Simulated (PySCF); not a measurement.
# What a change does: single-point calculation on AlB2H2F

System: AlB2H2F.
Method of run A: RHF-CCSD(T), frozen core/def2-TZVPP, density fitting (PySCF 2.14.0).

The geometry comes from this level: PBE0-D4/def2-TZVP. Text and figures count atoms from 1; the logs count them from 0 in places.

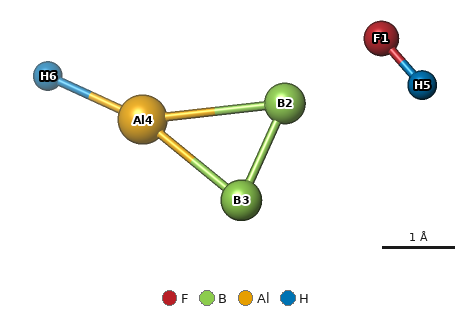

The structure as given in the input (ball-and-stick view, seen at a tilt; atoms are numbered from 1 in the order of the input). Sticks mark near contacts. Bond lengths as drawn: Al–B 1.96 to 2.09 Å, Al–H 1.59 Å, B–B 1.51 Å and F–H 0.94 Å.

**The input, run A**
```python
import json, numpy as np
from pyscf import gto, scf, dft, mp, cc
EV, BOHR = 27.211386245988, 0.529177210903
mol = gto.M(atom="""
F -0.626289 -2.467335 0.816871
B -0.378444 -0.855903 0.620700
B 0.404916 0.351768 1.085713
Al -0.820758 0.953921 -0.316477
H -0.010558 -2.615486 1.513337
H -1.657753 1.774510 -1.385360
""", basis="def2-tzvpp", charge=0, spin=0, max_memory=4335, verbose=0)
def mean_field(mol, dm=None):
    mf = scf.RHF(mol).density_fit()
    mf.conv_tol = 1e-9
    mf.kernel(dm0=dm)
    if not mf.converged: mf = mf.newton().run(mf.mo_coeff, mf.mo_occ)
    assert mf.converged
    return mf
def d4(mol):
    return 0.0, np.zeros((6, 3))
def energy_and_gradient(mol, dm=None):
    mf = mean_field(mol, dm); e, g = d4(mol)
    return mf, (mf.e_tot + e) * EV, (mf.nuc_grad_method().kernel()[:6] + g) * EV / BOHR
out = {}
mf = mean_field(mol); frozen = 8
print(f"Hartree-Fock energy {mf.e_tot * EV:.6f} eV")
m2 = mp.MP2(mf, frozen=frozen or None).run()
out.update(reference=mf.e_tot * EV, same_spin=m2.e_corr_ss * EV, opposite_spin=m2.e_corr_os * EV, energy=m2.e_tot * EV, converged=True, frozen=frozen)
print(f"MP2 correlation {m2.e_corr * EV:.6f} eV")
c = cc.CCSD(mf, frozen=frozen or None); c.conv_tol = 1e-7; c.max_cycle = 80; eris = c.ao2mo(); c.kernel(eris=eris); t = c.ccsd_t(eris=eris)
t1 = c.t1 if isinstance(c.t1, tuple) else (c.t1, c.t1); t2 = c.t2 if isinstance(c.t2, tuple) else (c.t2,)
T1 = np.sqrt(sum((a**2).sum() for a in t1) / 2 / (mol.nelectron - 2 * frozen))
print(f"CCSD correlation {c.e_corr * EV:.6f} eV, (T) {t * EV:.6f} eV, T1 diagnostic {T1:.4f}")
out.update(ccsd=c.e_corr * EV, triples=t * EV, t1=T1, largest_double=max(abs(a).max() for a in t2 if a.size), energy=(c.e_tot + t) * EV, converged=bool(c.converged))
out['triplet_stable'] = bool(mf.stability(internal=False, external=True, return_status=True)[3])
out['s2'] = mf.spin_square()[0]; out['nelec'] = mol.nelec
print(f"Total energy {out['energy']:.6f} eV, <S^2> {out['s2']:.4f}")
json.dump(out, open("out.json", "w"), default=float)
```

Command:
```bash
OMP_NUM_THREADS=2 python run.py
```

Hardware: 2 threads of AMD EPYC, 23 GiB of memory available, shared host.

**Output (run A)**
```
Hartree-Fock energy -10659.337739 eV
MP2 correlation -14.750682 eV
CCSD correlation -15.360830 eV, (T) -0.819637 eV, T1 diagnostic 0.0243
Total energy -10675.518207 eV, <S^2> 0.0000
```

The input of run B differs as follows (lines with − go, lines with + come):
```diff
-F -0.626289 -2.467335 0.816871
-B -0.378444 -0.855903 0.620700
-B 0.404916 0.351768 1.085713
-Al -0.820758 0.953921 -0.316477
-H -0.010558 -2.615486 1.513337
-H -1.657753 1.774510 -1.385360
+F -0.567314 -2.001688 1.161633
+B 0.192216 -1.143468 0.569368
+B 0.921117 -0.038247 -0.154043
+Al -0.690322 1.024176 -0.452271
+H 1.998412 0.304643 -0.516933
+H -2.028713 1.845986 -0.670103
```

Predict how the results change.

With the same method and basis, run B lies 92.3 kcal/mol lower.

**Output (run B)**
```
Hartree-Fock energy -10664.010831 eV
MP2 correlation -14.173856 eV
CCSD correlation -14.837874 eV, (T) -0.672623 eV, T1 diagnostic 0.0170
Total energy -10679.521328 eV, <S^2> 0.0000
```

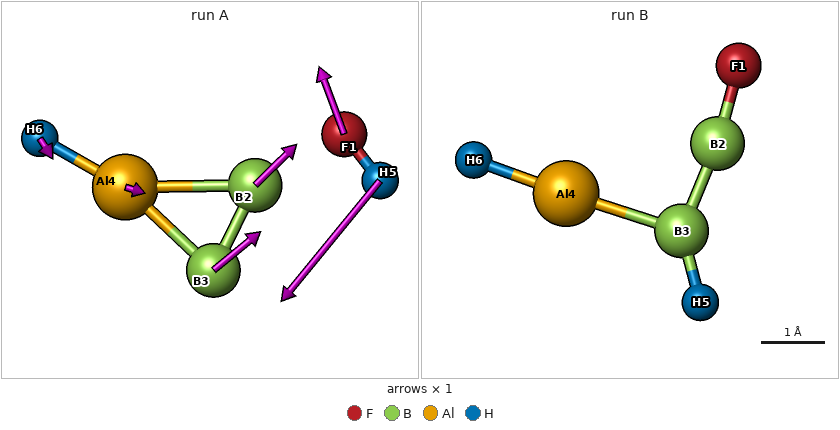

The two input geometries at one scale (ball-and-stick view, seen at a tilt). The pink arrows on the first give the shifts of the atoms after the best rigid fit, at true length. The atom that moves furthest after the best rigid fit is H5 (2.51 Å). By element the largest moves are H 2.51 Å, F 1.18 Å, B 0.99 Å, Al 0.35 Å. Among the contacts that change: F1–H5 0.941 → 3.837 Å, B3–H5 3.027 → 1.187 Å, B2–Al4 2.086 → 2.554 Å, F1–B2 1.642 → 1.290 Å.

**The two runs side by side**

| quantity | run A | run B |
| --- | --- | --- |
| outcome | converged | converged |
| total energy (hartree) | −392.318058 | −392.465170 |
| wall time (shared host) | 2.1 min | 2 min |
